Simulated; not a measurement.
# ZrC: what a guessed cell relaxes into, part 2 of 3

Aim: relax a trial structure of ZrC and see where it ends.

DFT PBE, scalar-relativistic, plane waves, PAW.

**3. A loose first relaxation**

Contents of input.yaml:

```yaml
crystal:
  lattice:
    - [1.4080445, -2.40699141, 0.0]
    - [1.4080445, 2.40699141, 0.0]
    - [0.0, 0.0, 5.01344631]
  atoms:
    - { symbol: Zr, position: [0.0, 0.0, 0.32030613] }
    - { symbol: C, position: [0.0, 0.0, 0.74893427] }
basis:
  ecutwfc: 420
kpoints:
  mp_grid: { grid: [8, 8, 4] }
hamiltonian:
  xc: pbe
scf:
  occupations: { method: gaussian, width: 0.1 }
  lower_state_search: "off"
output:
  forces: true
  stress: true
  eigenvalues: true
relax:
  adjacent_minimum: "off"
  f_tol: 0.04
  max_steps: 70
  cell: { stress_tol: 0.4 }
```

Started as:

```console
dft run input.yaml --threads 1 --pin off --max-ram 2560MiB --backend cpu --events-out ev --progress --plain --runs-dir out
```

Output:

```text
Warning: RAYON_NUM_THREADS=1 ignored (pool sized by the plan → 1); use --threads N
Engine: dft, x86_64-unknown-linux-gnu
Pseudopotentials: kind: paw
Pseudopotential: Zr, paw, valence charge 12, recommended cutoff 420 eV (normal), Zr.paw
Pseudopotential: C, paw, valence charge 4, recommended cutoff 420 eV (normal), C.paw
Functional definition: PBE
  parameter kappa = 0.804
  parameter beta = 0.06672455060314922
  exchange = pbe_x(kappa = kappa, mu = beta*pi^2/3)
  correlation = pbe_c(beta = beta)
Crystal: 2 atoms, lattice volume = 33.983 Å³
Basis set: ecut = 420 eV, 673 PW (Γ), exchange–correlation on 40×40×72 points (8 copies of the dense FFT grid, shifted against one another)
Bands: 12, of which v1, the nominal top of the filled ones, is band 8 counted from 1 (7 counted from 0)
Symmetry: 4 space group operations
Space group: Cmm2 (ITA 35), of the structure as read, at distance tolerance 3.2e-5 Å
k-points: 63 of 256 (time reversal used)
Non-local potential: Zr, projectors of the file, l = 0: 3, l = 1: 2, l = 2: 2, l = 3: 2
Non-local potential: C, projectors of the file, l = 0: 2, l = 1: 2, l = 2: 1
PAW form: soft (Blöchl's): semilocal exchange-correlation on the pseudo side does not see the compensation charge
PAW one-centre angular grid: Zr, 590 points (default); XC on 64 Gauss nodes
PAW one-centre angular grid: C, 110 points (default); XC on 64 Gauss nodes
Initial density: superposition of atomic densities (neutral atoms: chi_scale 0, normalization atom), corrected by the library's trained network
Initial wavefunctions: pseudopotential atomic-orbital guess
Functional: x = pbe(κ = 0.804, μ = 0.2195149727645171), c = pbe(β = 0.06672455060314922)
SCF iter   1: F=—  HF=-4429.804130 eV  |F-HF|=—  |Δ(HF+E_count)|=         —  Δρ=7.99e-3  dr2=1.60e-2  ethr=1.77e-3  ⟨swp⟩=5.0  Hψ=3859  notcnv=0
preconditioner: auto → none  [metal: Δε(μ)=0.012 eV  Ē_g=5.874 eV  σ=0.100 eV  W_gap=0.07  n_scr=2 (ndim 8)  ℏωp=18.0 eV  f_vac=0.000  D(μ)=1.98/eV (n_scr^D=22)  sad-step TF]
SCF iter   2: F=—  HF=-4429.802781 eV  |F-HF|=—  |Δ(HF+E_count)|=   1.35e-3  Δρ=4.64e-3  dr2=9.09e-3  ethr=1.00e-4  ⟨swp⟩=1.0  Hψ=1260  notcnv=0
SCF iter   3: F=—  HF=-4429.802193 eV  |F-HF|=—  |Δ(HF+E_count)|=   5.88e-4  Δρ=8.69e-4  dr2=7.62e-4  ethr=5.68e-5  ⟨swp⟩=1.9  Hψ=976  notcnv=0
SCF iter   4: F=—  HF=-4429.802106 eV  |F-HF|=—  |Δ(HF+E_count)|=   8.74e-5  Δρ=3.89e-4  dr2=1.75e-4  ethr=4.76e-6  ⟨swp⟩=2.0  Hψ=1100  notcnv=0
SCF iter   5: F=—  HF=-4429.802066 eV  |F-HF|=—  |Δ(HF+E_count)|=   3.96e-5  Δρ=1.36e-4  dr2=4.71e-6  ethr=1.10e-6  ⟨swp⟩=2.2  Hψ=1029  notcnv=0
SCF iter   6: F=—  HF=-4429.802073 eV  |F-HF|=—  |Δ(HF+E_count)|=   6.70e-6  Δρ=3.89e-5  dr2=3.12e-7  ethr=2.95e-8  ⟨swp⟩=2.4  Hψ=1081  notcnv=0
SCF iter   7: F=-4429.802073 eV  HF=-4429.802073 eV  |F-HF|=2.09e-9  |Δ(HF+E_count)|=   2.69e-7  Δρ=5.16e-6  dr2=6.98e-9  ethr=6.25e-10  ⟨swp⟩=5.6  Hψ=3552  notcnv=0
SCF 1 converged in 7 iterations: F = -4429.802073 eV  dr2 = 6.98e-9
relax step   1: F+E_penalty+E_count = -4429.80207344 eV  Δ(F+E_penalty+E_count) = +0.000e0 eV  max|allowed force component| = 1.715e0 eV/Å  Δτ_max = 0.0000 Å  P = +4.920 GPa  Ω = 33.983 Å³  (7 SCF iters, dr2 threshold 1.00e-7 eV, accepted)
Crystal: 2 atoms, lattice volume = 34.159 Å³
Basis set: ecut = 420 eV, 671 PW (Γ), exchange–correlation on 40×40×72 points (8 copies of the dense FFT grid, shifted against one another)
Initial density: handed on by an earlier stage of this run
Initial wavefunctions: those handed on with the density
iter 1 solved again at ethr=2.10e-3 eV; its pass at ethr=3.10e-3 eV (dr2=3.35e-1 eV) is discarded
SCF iter   1: F=—  HF=-4430.488346 eV  |F-HF|=—  |Δ(HF+E_count)|=         —  Δρ=2.20e-2  dr2=3.37e-1  ethr=2.10e-3  ⟨swp⟩=1.0  Hψ=5974  notcnv=0
preconditioner: auto → none  [metal: Δε(μ)=0.009 eV  Ē_g=5.924 eV  σ=0.100 eV  W_gap=0.05  n_scr=2 (ndim 8)  ℏωp=18.0 eV  f_vac=0.000  D(μ)=1.85/eV (n_scr^D=22)]
SCF iter   2: F=—  HF=-4430.442514 eV  |F-HF|=—  |Δ(HF+E_count)|=   4.58e-2  Δρ=8.97e-3  dr2=2.21e-2  ethr=2.10e-3  ⟨swp⟩=2.0  Hψ=1190  notcnv=0
SCF iter   3: F=—  HF=-4430.438900 eV  |F-HF|=—  |Δ(HF+E_count)|=   3.61e-3  Δρ=4.39e-3  dr2=4.10e-3  ethr=1.38e-4  ⟨swp⟩=2.0  Hψ=1281  notcnv=0
SCF iter   4: F=—  HF=-4430.438694 eV  |F-HF|=—  |Δ(HF+E_count)|=   2.06e-4  Δρ=2.22e-3  dr2=1.35e-3  ethr=2.56e-5  ⟨swp⟩=2.5  Hψ=1070  notcnv=0
SCF iter   5: F=—  HF=-4430.438708 eV  |F-HF|=—  |Δ(HF+E_count)|=   1.39e-5  Δρ=5.94e-4  dr2=1.11e-4  ethr=8.41e-6  ⟨swp⟩=1.0  Hψ=753  notcnv=0
SCF iter   6: F=—  HF=-4430.438702 eV  |F-HF|=—  |Δ(HF+E_count)|=   5.56e-6  Δρ=8.58e-5  dr2=3.08e-6  ethr=6.95e-7  ⟨swp⟩=1.0  Hψ=753  notcnv=0
SCF iter   7: F=-4430.438702 eV  HF=-4430.438702 eV  |F-HF|=2.19e-8  |Δ(HF+E_count)|=   2.96e-7  Δρ=9.81e-6  dr2=4.43e-8  ethr=1.25e-9  ⟨swp⟩=3.4  Hψ=2907  notcnv=0
the search or the solves at the SCF's close seem to have found levels that the self-consistency loop had missed (the run counts 1). By its estimate they hold under 1e-12 electrons; where the run keeps them, the occupations were computed again with them
SCF 2 converged in 7 iterations: F = -4430.438702 eV  dr2 = 4.43e-8
relax step   2: F+E_penalty+E_count = -4430.43870235 eV  Δ(F+E_penalty+E_count) = -6.366e-1 eV  max|allowed force component| = 1.318e0 eV/Å  Δτ_max = 0.0867 Å  P = +0.356 GPa  Ω = 34.159 Å³  energy of the carried Pulay correction = -1.685e-4 eV  (7 SCF iters, dr2 threshold 2.00e-7 eV, accepted)
Crystal: 2 atoms, lattice volume = 33.292 Å³
Basis set: ecut = 420 eV, 627 PW (Γ), exchange–correlation on 40×40×72 points (8 copies of the dense FFT grid, shifted against one another)
iter 1 solved again at ethr=2.29e-3 eV; its pass at ethr=3.10e-3 eV (dr2=3.67e-1 eV) is discarded
SCF iter   1: F=—  HF=-4430.828221 eV  |F-HF|=—  |Δ(HF+E_count)|=         —  Δρ=2.42e-2  dr2=3.69e-1  ethr=2.29e-3  ⟨swp⟩=1.0  Hψ=5808  notcnv=0
preconditioner: auto → none  [metal: Δε(μ)=0.035 eV  Ē_g=6.066 eV  σ=0.100 eV  W_gap=0.19  n_scr=2 (ndim 8)  ℏωp=18.2 eV  f_vac=0.000  D(μ)=1.98/eV (n_scr^D=22)]
SCF iter   2: F=—  HF=-4430.772443 eV  |F-HF|=—  |Δ(HF+E_count)|=   5.58e-2  Δρ=9.60e-3  dr2=2.79e-2  ethr=2.29e-3  ⟨swp⟩=2.1  Hψ=1201  notcnv=0
SCF iter   3: F=—  HF=-4430.768288 eV  |F-HF|=—  |Δ(HF+E_count)|=   4.15e-3  Δρ=4.28e-3  dr2=4.68e-3  ethr=1.74e-4  ⟨swp⟩=1.8  Hψ=1295  notcnv=0  defer=1
SCF iter   4: F=—  HF=-4430.767847 eV  |F-HF|=—  |Δ(HF+E_count)|=   4.42e-4  Δρ=1.57e-3  dr2=3.93e-4  ethr=2.93e-5  ⟨swp⟩=2.1  Hψ=955  notcnv=0  defer=1
SCF iter   5: F=—  HF=-4430.767941 eV  |F-HF|=—  |Δ(HF+E_count)|=   9.44e-5  Δρ=2.40e-4  dr2=7.87e-6  ethr=2.46e-6  ⟨swp⟩=2.3  Hψ=976  notcnv=0  defer=1
SCF iter   6: F=—  HF=-4430.767935 eV  |F-HF|=—  |Δ(HF+E_count)|=   5.70e-6  Δρ=2.89e-5  dr2=1.56e-7  ethr=1.25e-9  ⟨swp⟩=3.5  Hψ=3372  notcnv=0
SCF iter   7: F=-4430.767936 eV  HF=-4430.767936 eV  |F-HF|=1.82e-9  |Δ(HF+E_count)|=   1.09e-7  Δρ=5.33e-6  dr2=7.06e-9  ethr=9.72e-10  ⟨swp⟩=2.2  Hψ=2542  notcnv=0
SCF 3 converged in 7 iterations: F = -4430.767936 eV  dr2 = 7.06e-9
relax step   3: F+E_penalty+E_count = -4430.76793552 eV  Δ(F+E_penalty+E_count) = -3.292e-1 eV  max|allowed force component| = 3.560e-3 eV/Å  Δτ_max = 0.0920 Å  P = +4.105 GPa  Ω = 33.292 Å³  energy of the carried Pulay correction = +6.697e-4 eV  (7 SCF iters, dr2 threshold 2.00e-7 eV, accepted)
Crystal: 2 atoms, lattice volume = 34.632 Å³
Basis set: ecut = 420 eV, 651 PW (Γ), exchange–correlation on 40×40×72 points (8 copies of the dense FFT grid, shifted against one another)
SCF iter   1: F=—  HF=-4430.886011 eV  |F-HF|=—  |Δ(HF+E_count)|=         —  Δρ=2.18e-2  dr2=5.06e-1  ethr=3.10e-3  ⟨swp⟩=6.4  Hψ=4540  notcnv=0
preconditioner: auto → none  [metal: Δε(μ)=0.069 eV  Ē_g=5.991 eV  σ=0.100 eV  W_gap=0.35  n_scr=2 (ndim 8)  ℏωp=17.8 eV  f_vac=0.000  D(μ)=1.65/eV (n_scr^D=22)]
SCF iter   2: F=—  HF=-4430.822935 eV  |F-HF|=—  |Δ(HF+E_count)|=   6.31e-2  Δρ=4.42e-3  dr2=6.75e-3  ethr=3.10e-3  ⟨swp⟩=1.0  Hψ=1261  notcnv=0
SCF iter   3: F=—  HF=-4430.822403 eV  |F-HF|=—  |Δ(HF+E_count)|=   5.31e-4  Δρ=2.13e-3  dr2=1.72e-3  ethr=4.22e-5  ⟨swp⟩=1.2  Hψ=774  notcnv=0  defer=7
SCF iter   4: F=—  HF=-4430.822458 eV  |F-HF|=—  |Δ(HF+E_count)|=   5.48e-5  Δρ=2.37e-4  dr2=9.29e-6  ethr=1.07e-5  ⟨swp⟩=2.2  Hψ=938  notcnv=0  defer=7
SCF iter   5: F=—  HF=-4430.822459 eV  |F-HF|=—  |Δ(HF+E_count)|=   1.38e-6  Δρ=3.10e-5  dr2=2.55e-7  ethr=5.80e-8  ⟨swp⟩=2.3  Hψ=1193  notcnv=0  defer=7
SCF iter   6: F=-4430.822459 eV  HF=-4430.822459 eV  |F-HF|=7.46e-8  |Δ(HF+E_count)|=   6.01e-8  Δρ=9.63e-6  dr2=9.06e-8  ethr=1.25e-9  ⟨swp⟩=5.7  Hψ=3554  notcnv=0
SCF 4 converged in 6 iterations: F = -4430.822459 eV  dr2 = 9.06e-8
relax step   4: F+E_penalty+E_count = -4430.82245940 eV  Δ(F+E_penalty+E_count) = -5.452e-2 eV  max|allowed force component| = 2.940e-4 eV/Å  Δτ_max = 0.0001 Å  P = +3.266 GPa  Ω = 34.632 Å³  energy of the carried Pulay correction = -6.174e-4 eV  (6 SCF iters, dr2 threshold 2.00e-7 eV, accepted)
Crystal: 2 atoms, lattice volume = 36.144 Å³
Basis set: ecut = 420 eV, 715 PW (Γ), exchange–correlation on 40×40×72 points (8 copies of the dense FFT grid, shifted against one another)
iter 1 solved again at ethr=3.61e-4 eV; its pass at ethr=3.10e-3 eV (dr2=5.77e-2 eV) is discarded
SCF iter   1: F=—  HF=-4430.840041 eV  |F-HF|=—  |Δ(HF+E_count)|=         —  Δρ=6.64e-3  dr2=5.68e-2  ethr=3.61e-4  ⟨swp⟩=1.0  Hψ=5382  notcnv=0
preconditioner: auto → none  [metal: Δε(μ)=0.024 eV  Ē_g=5.757 eV  σ=0.100 eV  W_gap=0.13  n_scr=6 (ndim 8)  ℏωp=17.5 eV  f_vac=0.000  D(μ)=1.83/eV (n_scr^D=22)]
SCF iter   2: F=—  HF=-4430.832168 eV  |F-HF|=—  |Δ(HF+E_count)|=   7.87e-3  Δρ=1.22e-3  dr2=5.57e-4  ethr=3.55e-4  ⟨swp⟩=1.0  Hψ=759  notcnv=0
SCF iter   3: F=—  HF=-4430.832100 eV  |F-HF|=—  |Δ(HF+E_count)|=   6.80e-5  Δρ=6.19e-4  dr2=1.34e-4  ethr=3.48e-6  ⟨swp⟩=2.0  Hψ=1018  notcnv=0
SCF iter   4: F=—  HF=-4430.832104 eV  |F-HF|=—  |Δ(HF+E_count)|=   3.30e-6  Δρ=8.79e-5  dr2=1.66e-6  ethr=8.37e-7  ⟨swp⟩=2.4  Hψ=1023  notcnv=0
iter 5 did not close the SCF: its close was put off for the readings that it lacked (scf_convergence_deferred on its scf_iter line)
SCF iter   5: F=-4430.832105 eV  HF=-4430.832105 eV  |F-HF|=3.85e-8  |Δ(HF+E_count)|=   1.54e-6  Δρ=1.93e-5  dr2=9.65e-8  ethr=1.03e-8  ⟨swp⟩=2.5  Hψ=1213  notcnv=0
SCF iter   6: F=-4430.832105 eV  HF=-4430.832105 eV  |F-HF|=4.55e-8  |Δ(HF+E_count)|=   8.54e-8  Δρ=7.38e-6  dr2=5.61e-8  ethr=6.03e-10  ⟨swp⟩=2.3  Hψ=2670  notcnv=0
SCF 5 converged in 6 iterations: F = -4430.832105 eV  dr2 = 5.61e-8
relax step   5: F+E_penalty+E_count = -4430.83210510 eV  Δ(F+E_penalty+E_count) = -9.646e-3 eV  max|allowed force component| = 2.687e-3 eV/Å  Δτ_max = 0.0001 Å  P = -0.612 GPa  Ω = 36.144 Å³  energy of the carried Pulay correction = -2.011e-3 eV  (6 SCF iters, dr2 threshold 2.00e-7 eV, accepted)
Crystal: 2 atoms, lattice volume = 35.895 Å³
Basis set: ecut = 420 eV, 683 PW (Γ), exchange–correlation on 40×40×72 points (8 copies of the dense FFT grid, shifted against one another)
iter 1 solved again at ethr=8.08e-6 eV; its pass at ethr=3.10e-3 eV (dr2=1.29e-3 eV) is discarded
SCF iter   1: F=—  HF=-4430.832992 eV  |F-HF|=—  |Δ(HF+E_count)|=         —  Δρ=1.01e-3  dr2=1.30e-3  ethr=8.08e-6  ⟨swp⟩=1.0  Hψ=4691  notcnv=0
preconditioner: auto → none  [metal: Δε(μ)=0.040 eV  Ē_g=5.747 eV  σ=0.100 eV  W_gap=0.22  n_scr=6 (ndim 8)  ℏωp=17.5 eV  f_vac=0.000  D(μ)=1.88/eV (n_scr^D=22)]
SCF iter   2: F=—  HF=-4430.832810 eV  |F-HF|=—  |Δ(HF+E_count)|=   1.82e-4  Δρ=1.89e-4  dr2=1.32e-5  ethr=8.08e-6  ⟨swp⟩=1.0  Hψ=758  notcnv=0
SCF iter   3: F=—  HF=-4430.832799 eV  |F-HF|=—  |Δ(HF+E_count)|=   1.11e-5  Δρ=9.39e-5  dr2=3.13e-6  ethr=8.23e-8  ⟨swp⟩=2.3  Hψ=1146  notcnv=0
iter 4 did not close the SCF: its close was put off for the readings that it lacked (scf_convergence_deferred on its scf_iter line)
SCF iter   4: F=-4430.832799 eV  HF=-4430.832799 eV  |F-HF|=1.25e-8  |Δ(HF+E_count)|=   1.86e-7  Δρ=1.61e-5  dr2=7.21e-8  ethr=1.96e-8  ⟨swp⟩=2.2  Hψ=954  notcnv=0
iter 5 did not close the SCF: its close was put off for the readings that it lacked (scf_convergence_deferred on its scf_iter line)
SCF iter   5: F=-4430.832799 eV  HF=-4430.832799 eV  |F-HF|=1.55e-8  |Δ(HF+E_count)|=   4.36e-8  Δρ=5.37e-6  dr2=2.30e-8  ethr=4.51e-10  ⟨swp⟩=2.0  Hψ=1142  notcnv=0
SCF iter   6: F=-4430.832799 eV  HF=-4430.832799 eV  |F-HF|=2.43e-10  |Δ(HF+E_count)|=   4.30e-9  Δρ=1.84e-6  dr2=8.32e-10  ethr=1.44e-10  ⟨swp⟩=2.0  Hψ=2419  notcnv=0
SCF 6 converged in 6 iterations: F = -4430.832799 eV  dr2 = 8.32e-10
relax step   6: F+E_penalty+E_count = -4430.83279897 eV  Δ(F+E_penalty+E_count) = -6.939e-4 eV  max|allowed force component| = 2.204e-4 eV/Å  Δτ_max = 0.0001 Å  P = -0.018 GPa  Ω = 35.895 Å³  energy of the carried Pulay correction = -1.786e-3 eV  (6 SCF iters, dr2 threshold 2.00e-7 eV, accepted)
Basis set: ecut = 420 eV, 683 PW (Γ), exchange–correlation on 48×48×60 points (8 copies of the dense FFT grid, shifted against one another)
Initial wavefunctions: pseudopotential atomic-orbital guess (no wavefunctions were taken with the density)
iter 1 solved again at ethr=2.31e-7 eV; its pass at ethr=3.10e-3 eV (dr2=3.70e-5 eV) is discarded
SCF iter   1: F=—  HF=-4430.840072 eV  |F-HF|=—  |Δ(HF+E_count)|=         —  Δρ=5.22e-4  dr2=3.79e-5  ethr=2.31e-7  ⟨swp⟩=3.0  Hψ=5874  notcnv=0
preconditioner: auto → none  [metal: Δε(μ)=0.037 eV  Ē_g=5.751 eV  σ=0.100 eV  W_gap=0.20  n_scr=6 (ndim 8)  ℏωp=17.5 eV  f_vac=0.000  D(μ)=1.87/eV (n_scr^D=22)]
SCF iter   2: F=—  HF=-4430.840073 eV  |F-HF|=—  |Δ(HF+E_count)|=   8.84e-7  Δρ=2.47e-4  dr2=3.43e-6  ethr=2.31e-7  ⟨swp⟩=2.0  Hψ=912  notcnv=0
SCF iter   3: F=—  HF=-4430.840096 eV  |F-HF|=—  |Δ(HF+E_count)|=   2.29e-5  Δρ=5.66e-5  dr2=2.13e-7  ethr=2.15e-8  ⟨swp⟩=2.0  Hψ=998  notcnv=0
SCF iter   4: F=—  HF=-4430.840097 eV  |F-HF|=—  |Δ(HF+E_count)|=   8.43e-7  Δρ=9.93e-6  dr2=2.24e-8  ethr=1.33e-9  ⟨swp⟩=2.0  Hψ=1001  notcnv=0
iter 5 did not close the SCF: its close was put off for the readings that it lacked (scf_convergence_deferred on its scf_iter line)
SCF iter   5: F=-4430.840097 eV  HF=-4430.840097 eV  |F-HF|=1.51e-10  |Δ(HF+E_count)|=   3.20e-8  Δρ=1.47e-6  dr2=5.77e-10  ethr=1.40e-10  ⟨swp⟩=2.0  Hψ=963  notcnv=0
SCF iter   6: F=-4430.840097 eV  HF=-4430.840097 eV  |F-HF|=1.55e-11  |Δ(HF+E_count)|=  4.52e-10  Δρ=4.20e-7  dr2=5.90e-11  ethr=3.61e-12  ⟨swp⟩=2.0  Hψ=2609  notcnv=0
SCF 7 converged in 6 iterations: F = -4430.840097 eV  dr2 = 5.90e-11
relax step   7: F+E_penalty+E_count = -4430.84009686 eV  Δ(F+E_penalty+E_count) = -7.298e-3 eV  max|allowed force component| = 2.519e-4 eV/Å  Δτ_max = 0.0000 Å  P = +0.168 GPa  Ω = 35.895 Å³  stress off target by 3.85e-1 GPa  SCF on the basis re-selected at this cell (its energy is not comparable with the rows above)  (6 SCF iters)
basis re-selected at this cell: Δ(F+E_penalty+E_count) = -7.298e-3 eV, ΔP = +0.186 GPa vs the last step (what re-selecting the basis moved, of the pressure what is left beyond the Pulay correction that the steps carried, after the strain that the cell walked since its last selection, with what the two solves' SCF thresholds leave and, on support functions, any second-order correction that the steps lacked; it is no measure of the basis error at this ecutwfc). The dense FFT grid was sized anew with the basis: this SCF ran on 24×24×30 points, the steps before it on 20×20×36, so part of this shift can come from that change (see relax.cell in the input reference). This SCF's stress stands 3.85e-1 GPa from its target on what of the cell is left free (relax.cell.stress_tol is 4.00e-1 GPa) and its largest allowed force component is 2.52e-4 eV/Å (relax.f_tol is 4.00e-2 eV/Å): within both
SCF converged after 6 iterations
Free energy (F): -4430.840097 eV
Harris-Foulkes:  -4430.840097 eV  (|F-HF|=1.55e-11)
Internal energy: -4430.830740 eV  (E = F + TS)
E sigma→0 (E₀):  -4430.835419 eV
Entropy (-TS):   -0.009357 eV (-4.678 meV/atom)
Fermi energy:    9.906755 eV
--- Per-component energies (eV) ---
  E_band       = -125.537647
  E_kinetic    = 411.782910
  E_local      = -851.015061  (includes V_loc(G=0)·N_el)
  E_nonlocal   = 108.940131
  E_hartree    = 268.215707
  E_xc         = -206.668580
  E_vxc        = -246.345175  (∫ρ·V_xc dr)
  E_paw        = -3051.893008  (= ΣΔE_a)
  E_vpaw       = -85.331888  (= ΣTr[D̂ρ^β])
  E_aug_tail   = 0.000027  (compensation charges beyond the density's cutoff)
  E_ewald      = -1110.192867
  E_smearing   = -0.009357  (= −TS)
  E_closure    = 0.000000  (closes the sum)
  Σ components = -4430.840097   (vs F -4430.840097, Δ=0.00e0)
--- Forces (eV/Å), atoms counted from 1 ---
  atom   1  Zr     0.00000000     0.00000000    -0.00025622
  atom   2  C      0.00000000     0.00000000     0.00024764
  max |Σ_I F_I| component: 8.58e-6 eV/Å
--- Stress (GPa, compression-positive) ---
        0.180109       0.000000       0.000000
        0.000000       0.385480       0.000000
        0.000000       0.000000      -0.060427
  P = ⅓ Tr σ = 0.1684 GPa (1.684 kbar)
--- Band table (eV; the first three rows and the last of 63) ---
  k-point 0: bands = ["-38.5926", "-16.5971", "-16.1172", "-16.1050", "-0.7095", "6.6826", "8.9794", "11.2087", "11.3453", "12.3078", "12.3444", "14.2653"]
  k-point 1: bands = ["-38.5924", "-16.6175", "-16.1164", "-16.1042", "-0.2185", "6.4728", "7.6303", "11.2240", "11.3604", "11.6592", "11.6976", "15.3021"]
  k-point 2: bands = ["-38.5922", "-16.6377", "-16.1156", "-16.1035", "0.4234", "5.5861", "7.1033", "11.2394", "11.2536", "11.2931", "11.3756", "16.1499"]
  k-point 62: bands = ["-38.4121", "-17.2862", "-16.4326", "-16.3945", "2.3031", "6.0654", "7.1650", "7.8152", "10.1373", "13.2579", "13.4319", "15.5138"]
--- Relaxed structure (6 steps of the walk, 6 accepted, 1 SCFs on fresh bases) ---
  F+E_penalty+E_count = -4430.84009686 eV   max|allowed force component| = 2.519e-4 eV/Å   (the final SCF, on the basis selected at the relaxed cell)
  cell:  # Å, volume = 35.8954 Å³
    - [1.5253216996853987, -2.623193596602994, 0.0]
    - [1.5253216996853987, 2.623193596602994, 0.0]
    - [0.0, 0.0, 4.485567228103211]
  atoms:
    - { symbol: Zr, position: [0.0, 0.0, 0.2846221607209251] }
    - { symbol: C, position: [0.0, 0.0, 0.784618239279075] }
```

Run time: 11 s. Hardware: 1 thread of Intel Xeon 6975P-C (Granite Rapids), shared host; peak memory 0.4 GiB.

Step by step:

```
step  E - E(step 1) (eV/cell)  largest force component (eV/Å)  pressure (GPa)  volume (Å³)
   1                   0.0000                          1.7145            4.92        33.98
   2                  -0.6366                          1.3179            0.36        34.16
   3                  -0.9659                          0.0036            4.10        33.29
   4                  -1.0204                          0.0003            3.27        34.63
   5                  -1.0300                          0.0027           -0.61        36.14
   6                  -1.0307                          0.0002           -0.02        35.90
   7                  -1.0380                          0.0003            0.17        35.90
```

Step 1 is the start. Step 7 repeats the geometry before it on a plane-wave basis chosen anew for that cell, so its energy need not be comparable with the rows above.

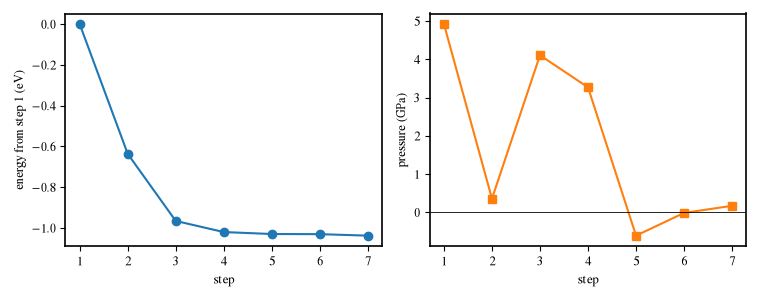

Energy and pressure along the relaxation.

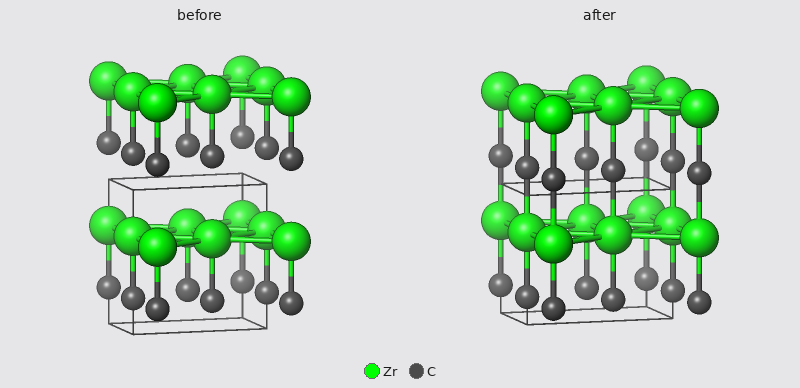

Before and after, at one scale.

Lengths and angles in the start's conventional setting:

|  | before | after | change |
| --- | --- | --- | --- |
| a (Å) | 2.816 | 3.051 | +8.3 % |
| b (Å) | 4.814 | 5.246 | +9.0 % |
| c (Å) | 5.013 | 4.486 | -10.5 % |
| volume (Å³/atom) | 16.99 | 17.95 | +5.6 % |
| shortest distance (Å) | 2.149 | 2.243 | +4.4 % |
| space group (0.01 Å) | Cmm2 | Cmmm | changed |

[end of part 2 of 3]
